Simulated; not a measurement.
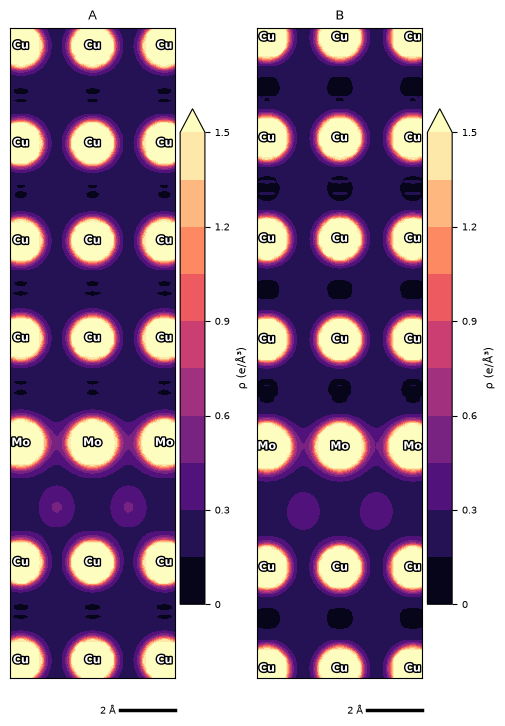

Cu5Mo. The valence pseudo-density of two cells that differ in size and shape, on the (100) plane of each (indices in the axes of the calculation cell), at one length scale and on one colour scale: B has 13.4 Å³ an atom and A 12.6.

Space group P4/nmm; a generated structure, not necessarily the stable one; computed without spin polarisation.

Theory: DFT PBE, scalar-relativistic, plane waves, PAW.

In a PAW calculation such maps are meaningful between the atoms, not at the nuclei.

The larger cell:

```
Cu Mo
1.0
     2.64870    0.00000    0.00000
     0.00000    2.64870    0.00000
     0.00000    0.00000   22.91764
Cu Mo
10 2
Direct
  0.50000 0.00000 0.69934
  0.00000 0.50000 0.61971
  0.50000 0.00000 0.53990
  0.50000 0.00000 0.85952
  0.00000 0.50000 0.77904
  0.00000 0.50000 0.14048
  0.50000 0.00000 0.22096
  0.00000 0.50000 0.30066
  0.50000 0.00000 0.38029
  0.00000 0.50000 0.46010
  0.00000 0.50000 0.94870
  0.50000 0.00000 0.05130
```

The smaller cell: a = 2.607 Å, b = 2.607 Å, c = 22.314 Å, α = 90.00°, β = 90.00°, γ = 90.00°.

What does the compression do to the bonding and the properties?

From the larger cell to the smaller, the shortest Mo–Mo contact goes from 2.65 to 2.61 Å, and the density at its midpoint from 0.44 to 0.47 e/Å³; the pressure goes from −8 to 0.0 GPa.

Wall times with 12 atoms in the input: PBE cell relaxation, 1.9 min on 3 threads; PBE fixed-volume relaxation, 6 min on one thread. They ran on Intel Xeon Platinum 8488C (Sapphire Rapids). Launch command of the longer: `dft run input.yaml --threads 1 --pin off --max-ram 2560MiB --backend cpu --events-out ev --progress --plain --runs-dir out`. Each time covers all that its run computed. The hosts were shared, and the program was a development build.
